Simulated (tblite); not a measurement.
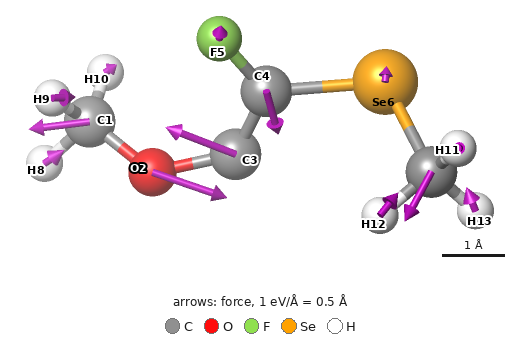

Starting geometry of C₄H₆FOSe (multiplicity 2) with the computed forces as purple arrows. Style: ball-and-stick. Shown at a tilt.

Method: GFN2-xTB geometry optimisation, gas phase in tblite 0.8.0. 

Question: Is this structure relaxed? If not, where do the atoms go?

Answer: It isn't relaxed: the largest force vector, on the O atom, is 2.57 eV/Å. The final displacements have little in common with the starting forces (cosine between the two patterns 0.12). The energy falls by 72.8 kJ/mol in 127 geometry steps. The largest move after the best rigid fit is that of an H atom, 1.17 Å. Largest moves by element: H 1.17 Å, Se 1.08 Å, C 0.92 Å, F 0.65 Å, O 0.54 Å. Some distances before and after: C–O 1.380 → 1.302 Å, C–O 1.377 → 1.429 Å, C–Se 1.930 → 1.890 Å, C–H 1.129 → 1.090 Å. Among the angles between lasting bonds that change: F–C–Se 122.0° → 109.9°, C–Se–C 108.0° → 96.2°, O–C–C 124.8° → 133.4°. Groups turn about C–Se by about 80°, C–Se by about 45°, C–O by about 40°.

Run time: the GFN2-xTB geometry optimisation behind this (13 atoms in its input) took 1.2 s of wall time on one thread of Arm Neoverse N1, with a peak memory of 0.18 GiB. The host was shared, so the time is rough.
